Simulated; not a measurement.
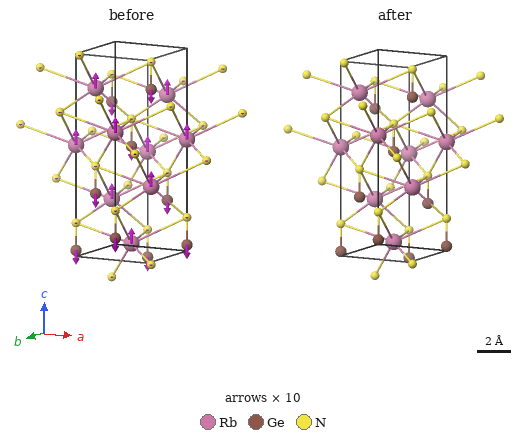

The structure of a crystal of RbGeN (a generated structure, set up in I4_1md) before (left) and after (right) a relaxation, at one scale. The purple arrows give the displacements (the part carried along by the change of the cell is left out), magnified 10 times.

Style: ball-and-stick. Shown: the conventional cell (2 times the calculation's cell), from a free direction. Lengths and directions refer to the drawn axes.

The run lets cell and atoms move.

Theory: Kohn-Sham DFT of a periodic cell, PBE, built-in PAW.

Input
```yaml
crystal:
  lattice:
    - [-2.53485, 2.53485, 6.38172]
    - [2.53485, -2.53485, 6.38172]
    - [2.53485, 2.53485, -6.38172]
  atoms:
    - { symbol: Rb, position: [0.55039, 0.55039, 0.0] }
    - { symbol: Rb, position: [0.30039, 0.80039, 0.5] }
    - { symbol: Ge, position: [0.02994, 0.02994, 0.0] }
    - { symbol: Ge, position: [0.77994, 0.27994, 0.5] }
    - { symbol: "N", position: [0.16558, 0.16558, 0.0] }
    - { symbol: "N", position: [0.91558, 0.41558, 0.5] }
hamiltonian:
  xc: pbe
  pseudopotentials: { kind: paw }
kpoints:
  mp_grid: { grid: [6, 6, 6] }
scf:
  occupations: { method: fermi_dirac, width: 0.05 }
output:
  forces: true
  stress: true
  eigenvalues: true
relax:
  f_tol: 0.01
  max_steps: 40
  cell: { stress_tol: 0.05, p_target: 2.0 }
```

Run as
```bash
dft run input.yaml --threads 2 --pin off --max-ram 5632MiB --backend cpu --events-out ev --progress --plain --runs-dir out
```

### What changed between the two?

Over 6 accepted moves (8 points after the start) the energy rises by 18.7 meV per atom. With the target pressure of 2 GPa, the enthalpy E + pV changes by −25.2 meV per atom. Largest force component: 0.005 eV/Å at the start, 0.0032 eV/Å at the end. Pressure: 0.00 GPa at the start and 2.01 GPa at the end. At 2 points the geometry stayed and the basis and grid were re-selected for the new cell (energy shift of 1.5 meV per atom at most each time). The largest moves relative to the cell, 0.100 Å, are those of Rb atoms. By element the largest moves are Rb 0.100 Å, Ge 0.091 Å, N 0.008 Å. The volume changes by −12.9 %, with a = b 5.070 → 4.830 Å (−4.7 %), c 12.763 → 12.253 Å (−4.0 %). Some distances before and after: N–Rb 3.875 → 3.656 Å, N–Rb 3.064 → 2.988 Å, Ge–N 1.731 → 1.745 Å. Among the angles between lasting bonds that change: N–Rb–N 111.7° → 107.8°, Rb–N–Rb 111.7° → 107.8°. The space group stays I4_1md (No. 109). The run took 64 s on 2 threads of Arm Neoverse V2 (shared host), peak memory 0.47 GiB.
